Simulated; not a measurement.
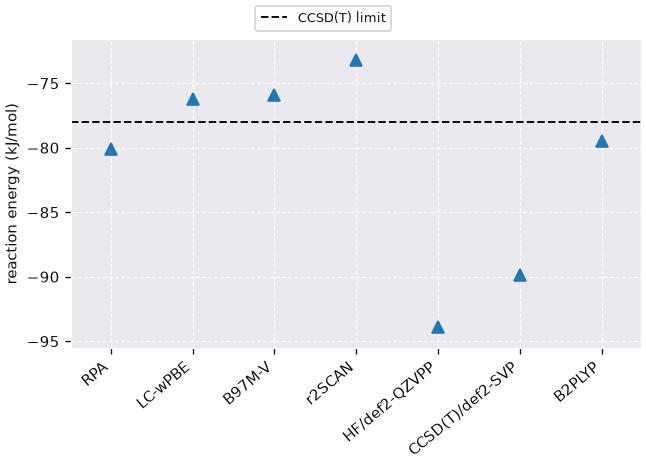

Electronic reaction energy of BH₂SF (FBS) + GeH₄O ([OH][GeH3]) → BGeH₄OF (FB[O][GeH3]) + H₂S (S) (SMILES in brackets) at several levels (functionals in def2-TZVPP unless a basis is named), isolated molecules at PBE0-D4 triple-zeta geometries, minima by their frequencies, no zero-point or thermal terms. The line is frozen-core CCSD(T) at the basis limit (MP2 extrapolated from triple and quadruple zeta, plus CCSD(T) less MP2 in a smaller set). RPA and B2PLYP hold a correlation term that converges slowly with the basis, so part of the distance to the limit is basis error. No dispersion term is added to LC-wPBE, r2SCAN and B2PLYP. The distance of CCSD(T)/def2-SVP to the limit includes basis error.

### Which level comes closest to the line (CCSD(T) limit), and which misses most?

Closest B2PLYP (−79.5 kJ/mol), against −78.0 kJ/mol; farthest HF/def2-QZVPP (−93.9 kJ/mol).

### What range do the values span, the line included?

From −93.9 kJ/mol (HF/def2-QZVPP) to −73.2 kJ/mol (r2SCAN).

Caveats: no scalar relativity up to krypton; outer-core shells are correlated without core-valence functions, which makes the correlated values less sure; one conformer of each flexible molecule.
